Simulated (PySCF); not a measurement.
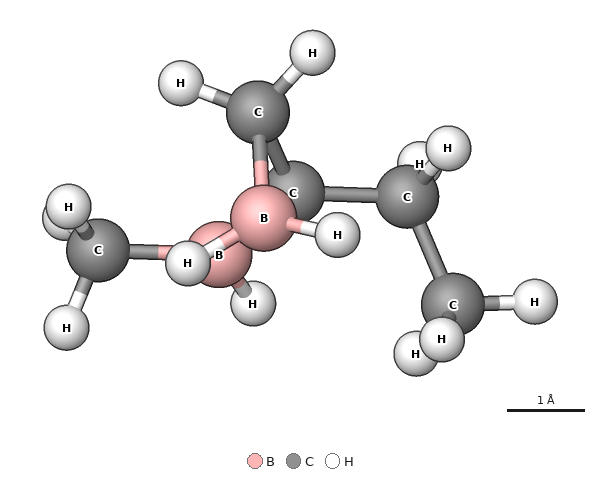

Figure 1. The input geometry (ball-and-stick view, seen at a tilt). Bond lengths as drawn: B–C 1.54 to 1.63 Å, B–H 1.17 to 1.18 Å, C–C 1.45 to 1.53 Å and C–H 1.08 to 1.10 Å.

# EPR calculation, with input and output: C5H13B2

- system: C5H13B2, multiplicity 2, SMILES BC[C](BC)CC
- method: UKS B3LYP, pcH-1 on B C H, non-relativistic, mean-field spin-orbit, GIAO (PySCF 2.14.0)

It belongs to a series of runs on one base structure; here: H added to sp2 C.

**Input file**
```
{"job": {"kind": "epr", "basis": "pcH-1"}, "charge": 0, "multiplicity": 2}
B     -0.059359     1.714065    -0.253060
C      0.548921     1.182389     1.159292
C      0.040544     0.018727     0.449099
B      0.936528    -0.851953    -0.453133
C      2.404861    -0.467011    -0.880370
C     -1.313690    -0.490578     0.875192
C     -2.241446    -0.855122    -0.282391
H      0.670086     1.965869    -1.131421
H     -1.157253     2.123877    -0.277535
H      1.622056     1.276797     1.248852
H      0.021532     1.480156     2.057556
H      0.539150    -1.907773    -0.786311
H      2.518865    -0.541134    -1.961773
H      3.112648    -1.185850    -0.464992
H      2.733350     0.525696    -0.587588
H     -1.811215     0.245124     1.512742
H     -1.149510    -1.389217     1.482133
H     -1.797716    -1.626081    -0.905624
H     -2.432314     0.016272    -0.903828
H     -3.191186    -1.223575     0.100126
```

The first line tells a small driver script what to run in PySCF; the rest is the geometry in Å.

Launched with:
```bash
OMP_NUM_THREADS=1 python <driver script> task.json out
```

**What the program printed**
```
UKS, coarse grid
  cycle   1  E = -247.95784169  |g| = 3.62e-01
  cycle   2  E = -247.94445020  |g| = 4.03e-01
  cycle   3  E = -248.02983346  |g| = 2.70e-02
  cycle   4  E = -248.03017737  |g| = 1.07e-02
  cycle   5  E = -248.03023489  |g| = 4.81e-03
  cycle   6  E = -248.03024677  |g| = 1.05e-03
  cycle   7  E = -248.03024754  |g| = 5.14e-04
UKS, final grid
  cycle   1  E = -248.03027532  |g| = 5.71e-04
  cycle   2  E = -248.03027519  |g| = 7.91e-04
  cycle   3  E = -248.03027551  |g| = 7.61e-05
  cycle   4  E = -248.03027551  |g| = 3.50e-05
  cycle   5  E = -248.03027551  |g| = 1.95e-05
E = -248.03027551 Eh   <S^2> = 0.7530 (exact 0.7500)
g shifts (ppm)      1          2          3
  rmc          -117       -117       -117
  gc             -9         11         21
  oz_so         225        645       1651
  total         100        540       1556
hyperfine (MHz)  atom isotope    a_iso     a_fc   dipolar eigenvalues
    0   11B      16.36      16.36    -22.14    -20.13     42.27
    1   13C       3.51       3.51    -16.11    -14.34     30.45
    2   13C      16.04      16.04    -35.23    -34.38     69.61
    3   11B       3.63       3.63     -8.35     -6.08     14.43
    4   13C      -3.01      -3.01     -0.93      0.35      0.59
    5   13C      -9.34      -9.34     -2.42     -0.84      3.26
    6   13C      18.81      18.81     -1.33     -1.32      2.64
    7    1H     -21.81     -21.81    -11.64     -0.37     12.01
    8    1H     -22.97     -22.97    -11.65     -0.82     12.47
    9    1H      48.34      48.34     -7.65     -2.32      9.97
   10    1H      19.77      19.77     -8.34     -1.56      9.90
   11    1H       3.23       3.23     -5.24     -1.89      7.13
   12    1H      16.33      16.33     -1.64     -1.58      3.22
   13    1H      10.93      10.93     -1.70     -1.35      3.05
   14    1H      -0.06      -0.06     -2.29     -1.58      3.87
   15    1H       9.66       9.66     -3.15     -2.40      5.56
   16    1H      79.36      79.36     -3.98     -1.13      5.11
   17    1H       0.43       0.43     -2.29     -1.81      4.10
   18    1H      -1.37      -1.37     -3.26     -1.71      4.97
   19    1H       3.91       3.91     -1.49     -1.13      2.62
```

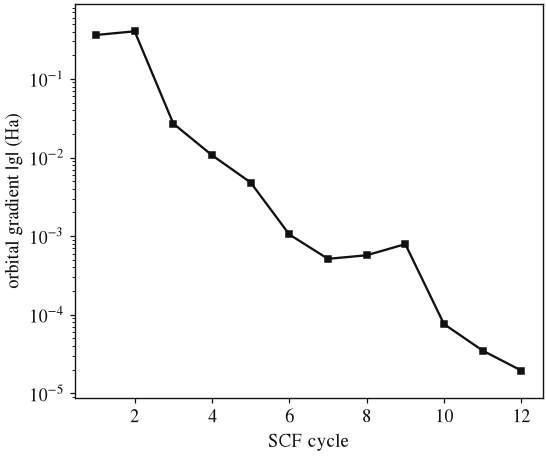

Figure 2. Convergence of the self-consistent field: orbital gradient |g| against the SCF cycle. All cycles printed in the log are drawn one after another.

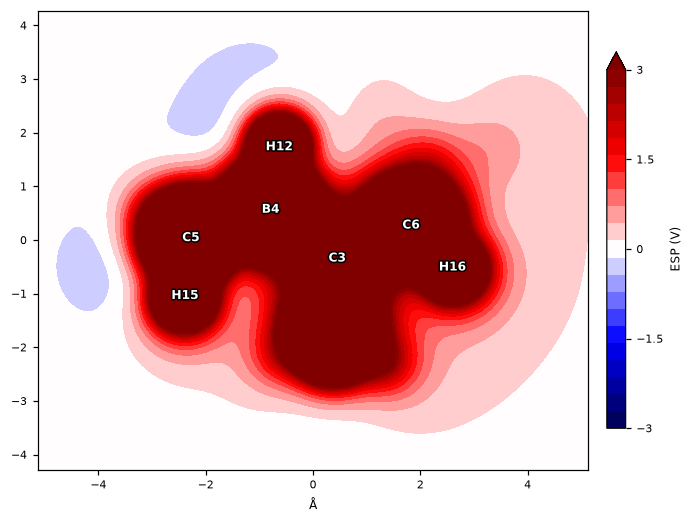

Figure 3. Molecular electrostatic potential on the plane of atoms C3, C6 and H16. The potential has no marked negative region in this plane.

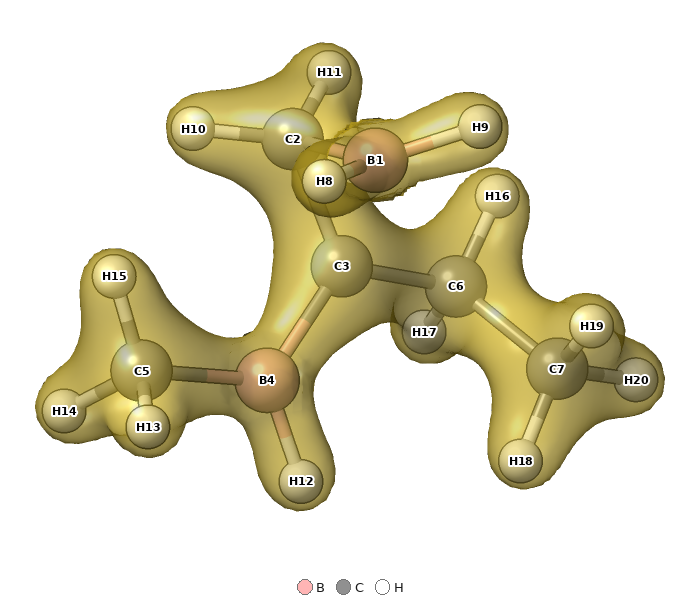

Figure 4. Isosurface of the electron density at 0.8 e/Å³ (yellow), seen at a tilt. At this value the surface is in one piece. On the grid the lowest density along these lines, outside the cores, is 1.8 e/Å³ (C–C, 1.45 Å), 1.3 e/Å³ (C–B, 1.54 Å), 1.9 e/Å³ (C–H, 1.08 Å) and 1.7 e/Å³ (C–C, 1.51 Å).

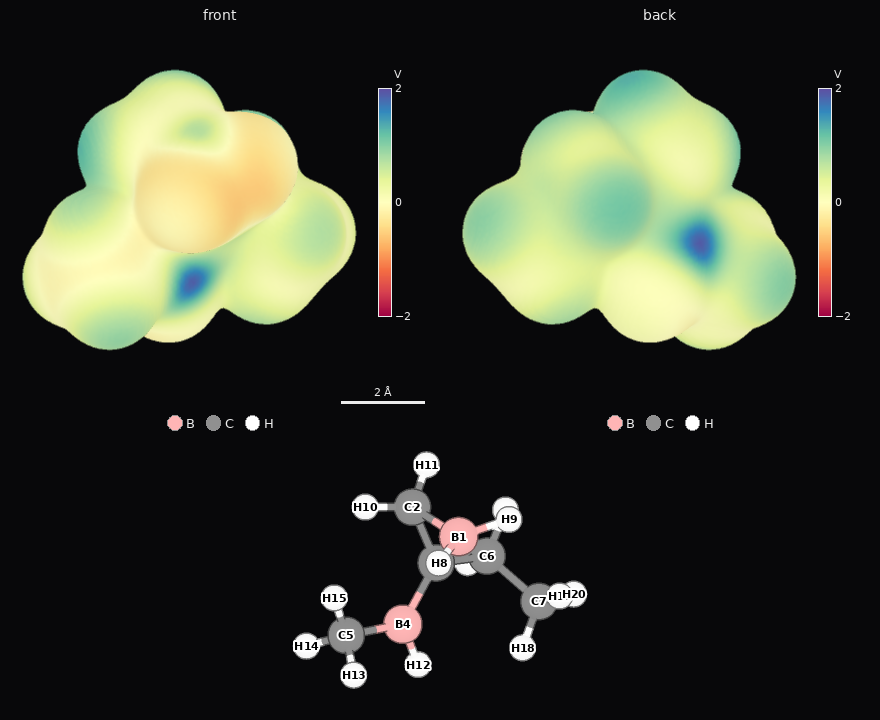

Figure 5. The electrostatic potential painted on the density surface at 0.004 e/bohr³, seen at a tilt and from behind; the colour scale runs from red (negative) to blue (positive). The bare structure is drawn below in the same view. A positive charge is drawn to the negative regions and a negative charge to the positive ones.

**Key numbers**

```json
{"quantity": "outcome", "value": "converged"}
{"quantity": "total energy", "value": "−248.030276 hartree"}
{"quantity": "⟨S²⟩", "value": "0.753"}
{"quantity": "isotropic g", "value": "2.0031"}
{"quantity": "hardware", "value": "1 CPU thread, shared host"}
{"quantity": "wall time", "value": "66 s"}
{"quantity": "peak memory", "value": "0.97 GiB"}
```

Hardware used: one thread of AMD EPYC 7B13. The machine was shared with other jobs.
